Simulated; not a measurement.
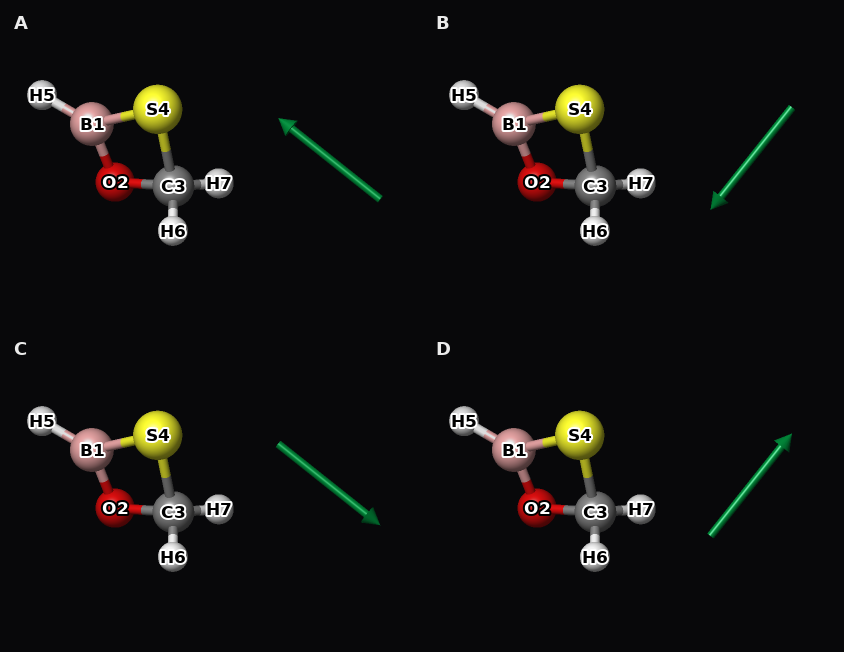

The same molecule four times, each with an arrow. Computed geometry: PBE0-D4/def2-TZVP optimisation. No frequency run is at hand to confirm it as a minimum. Method: RKS PBE0-D4/def2-TZVP.

Which arrow points along the dipole moment, from the negative to the positive end?

C. The dipole moment is 1.16 D; it points from the side of H5 to the side of H6, H7 (the outermost atoms at the two ends).

Time and hardware: the PBE0-D4/def2-TZVP run behind this (7 atoms in its input) took 17 s (wall time) on 2 threads of Arm Neoverse V2. The host was shared, and the program was a development build.
